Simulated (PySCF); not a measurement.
**C$_{3}$H$_{7}$BCl$_{2}$O$_{2}$ (SMILES OB(Cl)OCCCCl): density, localisation and related maps**

```
atom    x (Å)    y (Å)    z (Å)
   O  -2.9024   1.2152  -0.6954
   B  -2.0326   0.1915  -0.6744
  Cl  -2.1380  -0.9592  -1.9821
   O  -1.1359   0.0854   0.3189
   C  -0.1516  -0.9290   0.4504
   C   1.1690  -0.3067   0.8999
   C   1.7581   0.6197  -0.1520
  Cl   2.2586  -0.2954  -1.6008
   H  -2.8340   1.8367   0.0301
   H  -0.0258  -1.4554  -0.5007
   H  -0.5050  -1.6393   1.2049
   H   0.9940   0.2747   1.8073
   H   1.8722  -1.1084   1.1262
   H   2.6473   1.1247   0.2235
   H   1.0217   1.3537  -0.4778
```

Geometry: GFN2-xTB.

These are results of PBE0/pcSseg-1, SCF density, gas phase, non-relativistic in PySCF, not measurements.

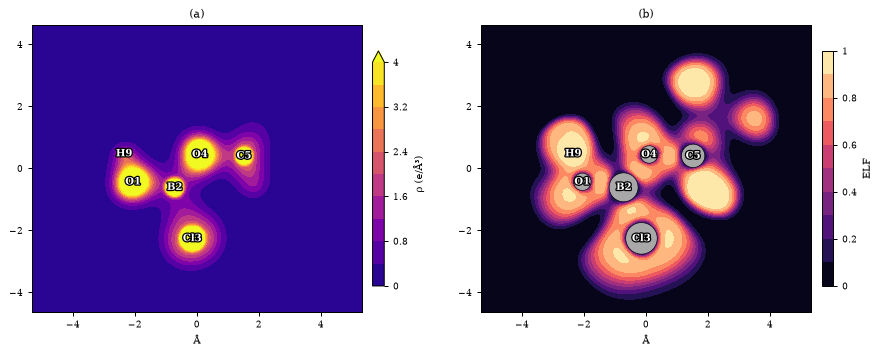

Figure 1. (a) total electron density; (b) electron localisation function on the plane of atoms B2, O1 and H9. Grey discs cover the atomic cores in the ELF map.

> What does the map show?

The plane passes through O, B, Cl, C and H nuclei. B–O (1.34 Å): ρ at the midpoint is about 2.2 e/Å³; the ELF peaks at about 0.90 between the atoms; a polar covalent bond. C–O (1.42 Å): ρ at the midpoint is about 2 e/Å³, with its minimum of 1.7 e/Å³ about 0.5 Å from C; the ELF peaks at about 0.90 between the atoms; a shared but strongly polarised pair. B–Cl (1.75 Å): the density is about 1.4 e/Å³ at the midpoint; the ELF peaks at about 0.90 between the atoms; a shared but strongly polarised pair. O–H (0.96 Å): the density is about 3.7 e/Å³ at the midpoint; the ELF climbs to about 1 towards the hydrogen, as it does in any bond to H (an ordinary covalent bond to hydrogen). The ELF also peaks beside Cl3, O1 and O4, away from the bonds: lone-pair regions.

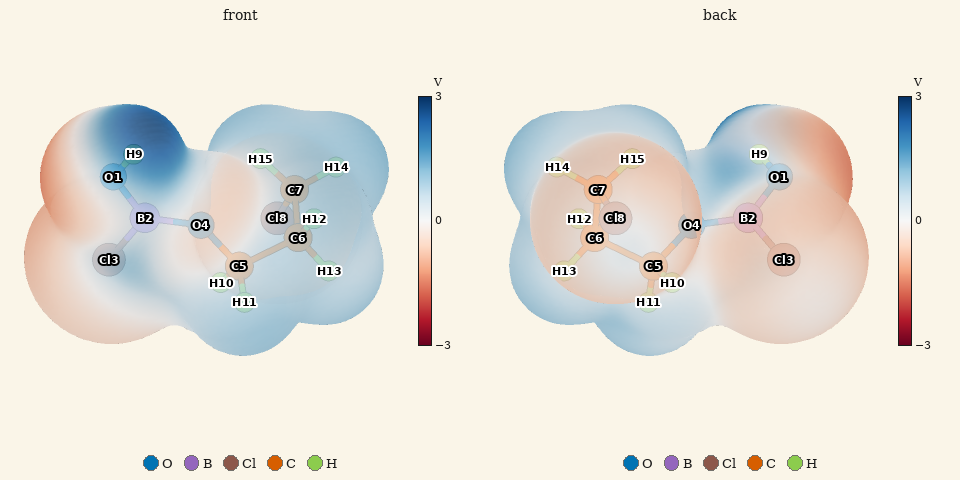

Figure 2. The molecular electrostatic potential painted on the density surface at 0.002 e/bohr³, seen from the front and from behind; red is negative and blue positive.

> Describe the electrostatic potential map.

The most negative region (about −1.4 V, or −32 kcal/mol for a unit charge) lies over O1, the most positive (about +2.7 V, or +62 kcal/mol for a unit charge) over H9. O1 is a likely acceptor of a hydrogen bond.

> How polar is the molecule by this calculation?

Its dipole moment is 4.06 D.

Timing: the PBE0/pcSseg-1 NMR shielding run behind this (15 atoms in its input) took 39 s of wall time on one thread of Arm Neoverse V1, with a peak memory of 0.89 GiB. The host was shared with other jobs.
